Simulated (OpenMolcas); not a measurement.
# C7H8O (benzyl alcohol): a chain of runs

Wanted: a single-point energy (HF/ANO-S-MB), then a single-point energy (CASSCF(6,6)/ANO-S-VDZ), then a single-point energy (CASPT2(6,6)/ANO-S-VDZ) of C7H8O (benzyl alcohol). 

The calculation is run with OpenMolcas 26.06.

## (1) The system as given

C7H8O has 16 atoms, charge 0, and is taken as a singlet. As SMILES, `OCc1ccccc1`. The coordinates come from a GFN2-xTB relaxation. This is one conformer, not always the lowest.

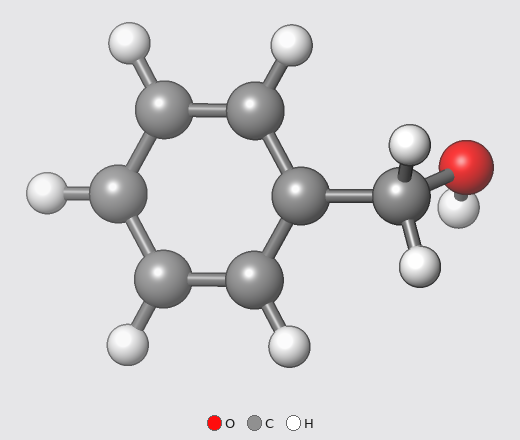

The structure, seen from a chosen angle (oxygen red, carbon grey, hydrogen white).

## (2) A single-point energy at HF/ANO-S-MB (run 1)

File step1.inp:

```
&gateway
  coord
  16
  angstrom
  O        2.036120      -1.887790       0.541580
  C        1.253240      -0.992110       1.306670
  C        0.315600      -0.181070       0.447840
  C        0.820040       0.813320      -0.381510
  C       -0.024490       1.530390      -1.209260
  C       -1.382940       1.260330      -1.217700
  C       -1.892530       0.268410      -0.397950
  C       -1.046150      -0.451330       0.427920
  H        1.446690      -2.447030       0.023590
  H        0.684670      -1.540530       2.072460
  H        1.974500      -0.340850       1.807900
  H        1.880700       1.016500      -0.375410
  H        0.376810       2.302940      -1.848710
  H       -2.043010       1.821560      -1.862570
  H       -2.950990       0.052470      -0.402370
  H       -1.448260      -1.225200       1.067500
  basis = ANO-S-MB
  group = NoSym

&seward

&scf
  prorbitals = 0
```

Started as:

```sh
export MOLCAS_MEM=1860
pymolcas step1.inp > step1.log
```

What it wrote:

```text
--- Start Module: gateway ---
[...]
--- Stop Module: gateway /rc=_RC_ALL_IS_WELL_ ---
--- Start Module: seward ---
[...]
      Basis functions           48
--- Stop Module: seward /rc=_RC_ALL_IS_WELL_ ---
[...]
--- Start Module: scf ---
[...]
       Convergence after  11 Iterations
[...]
::    Total SCF energy                               -343.9128120341
[...]
      Total spin, S                                     0.0000000000
[...]
      Total electronic charge=   58.000000
      Total            charge=   -0.000000
[...]
      Dipole Moment (debye):
      Origin of the operator (angstrom)=    0.0833   -0.0332   -0.0291
                   X= -1.4697E+00               Y= -2.0905E-01               Z= -2.0373E-01           Total=  1.4984E+00
      Quadrupole Moment (debye*angstrom):
[...]
--- Stop Module: scf /rc=_RC_ALL_IS_WELL_ ---
[...]
```

Run time: 3.9 s. Hardware: 1 thread of Arm Neoverse V2, shared host; peak memory 0.38 GiB.

## (3) The energy at CASSCF(6,6)/ANO-S-VDZ (RICD fitting) (run 2)

File step2.input:

```
&gateway
  coord
  16
  angstrom
  O        2.036120      -1.887790       0.541580
  C        1.253240      -0.992110       1.306670
  C        0.315600      -0.181070       0.447840
  C        0.820040       0.813320      -0.381510
  C       -0.024490       1.530390      -1.209260
  C       -1.382940       1.260330      -1.217700
  C       -1.892530       0.268410      -0.397950
  C       -1.046150      -0.451330       0.427920
  H        1.446690      -2.447030       0.023590
  H        0.684670      -1.540530       2.072460
  H        1.974500      -0.340850       1.807900
  H        1.880700       1.016500      -0.375410
  H        0.376810       2.302940      -1.848710
  H       -2.043010       1.821560      -1.862570
  H       -2.950990       0.052470      -0.402370
  H       -1.448260      -1.225200       1.067500
  basis
  ANO-S-MB
  group
  NoSym

&seward

&rasscf
  fileorb
  $CurrDir/step1.ScfOrb
  spin
  1
  nactel
  6 0 0
  inactive
  26
  ras2
  6
  orblisting
  Nothing
>>> COPY $Project.RunFile RUNFIL1
>>> COPY $Project.RasOrb INPORB

&gateway
  coord
  16
  angstrom
  O        2.036120      -1.887790       0.541580
  C        1.253240      -0.992110       1.306670
  C        0.315600      -0.181070       0.447840
  C        0.820040       0.813320      -0.381510
  C       -0.024490       1.530390      -1.209260
  C       -1.382940       1.260330      -1.217700
  C       -1.892530       0.268410      -0.397950
  C       -1.046150      -0.451330       0.427920
  H        1.446690      -2.447030       0.023590
  H        0.684670      -1.540530       2.072460
  H        1.974500      -0.340850       1.807900
  H        1.880700       1.016500      -0.375410
  H        0.376810       2.302940      -1.848710
  H       -2.043010       1.821560      -1.862570
  H       -2.950990       0.052470      -0.402370
  H       -1.448260      -1.225200       1.067500
  basis
  ANO-S-VDZ
  group
  NoSym
  ricd

&seward
>>> COPY $Project.RunFile RUNFIL2

&expbas

&rasscf
  fileorb
  $Project.ExpOrb
  spin
  1
  nactel
  6 0 0
  inactive
  26
  ras2
  6
  orblisting
  Nothing
```

Started as:

```sh
export MOLCAS_MEM=1860
pymolcas step2.input > step2.log
```

What it wrote:

```text
--- Start Module: gateway ---
[...]
      Basis functions           48
[...]
      Number of active orbitals                  6
[...]
      Spin quantum number                      0.0
[...]
      Active orbitals                            6
[...]
      Number of CSFs                           175
[...]
      Number of root(s) required                 1
[...]
      Convergence after 13 iterations
[...]
      printout of CI-coefficients larger than  0.05 for root  1
      energy=    -343.989599
      conf/sym  111111     Coeff  Weight
             1  222000  -0.93595 0.87600
            11  220200   0.15714 0.02469
            18  2udud0   0.12568 0.01580
            26  u2du0d   0.11190 0.01252
            31  202020   0.15389 0.02368
            39  ud20ud   0.11169 0.01248
[...]
      Natural orbitals and occupation numbers for root  1
      sym 1:   1.960216   1.892598   1.890280   0.109871   0.108021   0.039013
      ************************************************************************************************************************
      *                                                    Final results                                                     *
[...]
::    RASSCF root number  1 Total energy:   -343.98959934
[...]
      Basis functions           88
[...]
      Convergence after 11 iterations
[...]
      Natural orbitals and occupation numbers for root  1
      sym 1:   1.958423   1.899391   1.897152   0.103846   0.101890   0.039298
      ************************************************************************************************************************
      *                                                    Final results                                                     *
[...]
::    RASSCF root number  1 Total energy:   -344.55762839
[...]
      Total electronic charge=   58.000000
      Total            charge=   -0.000000
[...]
```

Run time: 8.1 s. Hardware: 1 thread of Arm Neoverse V2, shared host; peak memory 0.38 GiB.

## (4) The energy at CASPT2(6,6)/ANO-S-VDZ (RICD fitting, ipea shift 0.25 Eh, pt2 variant SS) (run 3)

File step3.input:

```
&GATEWAY
 COORD
 16
 angstrom
 O        2.036120      -1.887790       0.541580
 C        1.253240      -0.992110       1.306670
 C        0.315600      -0.181070       0.447840
 C        0.820040       0.813320      -0.381510
 C       -0.024490       1.530390      -1.209260
 C       -1.382940       1.260330      -1.217700
 C       -1.892530       0.268410      -0.397950
 C       -1.046150      -0.451330       0.427920
 H        1.446690      -2.447030       0.023590
 H        0.684670      -1.540530       2.072460
 H        1.974500      -0.340850       1.807900
 H        1.880700       1.016500      -0.375410
 H        0.376810       2.302940      -1.848710
 H       -2.043010       1.821560      -1.862570
 H       -2.950990       0.052470      -0.402370
 H       -1.448260      -1.225200       1.067500
 BASIS=ANO-S-VDZ
 GROUP=NoSym
 RICD

&SEWARD

&RASSCF
 FILEORB=$CurrDir/step2.RasOrb
 SPIN=1
 NACTEL=6 0 0
 INACTIVE=26
 RAS2=6
 ORBLISTING=Nothing

&CASPT2
 IMAGINARY=0.2
```

Started as:

```sh
export MOLCAS_MEM=1860
pymolcas step3.input > step3.log
```

What it wrote:

```text
--- Start Module: gateway ---
[...]
--- Stop Module: gateway /rc=_RC_ALL_IS_WELL_ ---
[...]
      Basis functions           88
[...]
      Number of active orbitals                  6
[...]
      Spin quantum number                      0.0
[...]
      Active orbitals                            6
[...]
      Number of CSFs                           175
[...]
      Number of root(s) required                 1
[...]
      Convergence after  4 iterations
[...]
      printout of CI-coefficients larger than  0.05 for root  1
      energy=    -344.557628
      conf/sym  111111     Coeff  Weight
             1  222000  -0.93896 0.88165
            11  220200   0.15023 0.02257
            18  2udud0   0.11827 0.01399
            26  u2du0d   0.11243 0.01264
            31  202020   0.14682 0.02156
            39  ud20ud   0.11206 0.01256
[...]
      Natural orbitals and occupation numbers for root  1
      sym 1:   1.958424   1.899390   1.897152   0.103847   0.101890   0.039298
      ************************************************************************************************************************
      *                                                    Final results                                                     *
[...]
::    RASSCF root number  1 Total energy:   -344.55762839
[...]
      Total electronic charge=   58.000000
      Total            charge=   -0.000000
[...]
      Dipole Moment (debye):
      Origin of the operator (angstrom)=    0.0833   -0.0332   -0.0291
                   X= -2.4240E+00               Y=  5.1095E-01               Z= -9.5440E-02           Total=  2.4791E+00
      Quadrupole Moment (debye*angstrom):
[...]
      E2 (Variational):          -0.6019601069
      Total energy:            -345.1595884982
[...]
      Reference weight:           0.81228
[...]
::    CASPT2 Root  1     Total energy:   -345.15958850
[...]
```

Run time: 4.5 s. Hardware: 1 thread of Arm Neoverse V2, shared host; peak memory 0.084 GiB.

## (5) Results

| quantity | value |
| --- | --- |
| run 1, HF/ANO-S-MB: total energy | -343.91281 Eh |
| run 1, HF/ANO-S-MB: dipole moment | 1.50 D |
| run 1, HF/ANO-S-MB: HOMO energy | -12.22 eV |
| run 1, HF/ANO-S-MB: LUMO energy | 1.43 eV |
| run 1, HF/ANO-S-MB: HOMO–LUMO gap | 13.65 eV |
| run 2, CASSCF(6,6)/ANO-S-VDZ: total energy | -344.55763 Eh |
| run 2, CASSCF(6,6)/ANO-S-VDZ: dipole moment (CASSCF density) | 2.48 D |
| run 3, CASPT2(6,6)/ANO-S-VDZ: total energy | -345.15959 Eh |
| run 3, CASPT2(6,6)/ANO-S-VDZ: dipole moment (CASSCF density) | 2.48 D |

Mulliken charges (run 2, CASSCF(6,6)/ANO-S-VDZ) run from -0.58 on O1 to +0.36 on H9; they depend strongly on the basis.
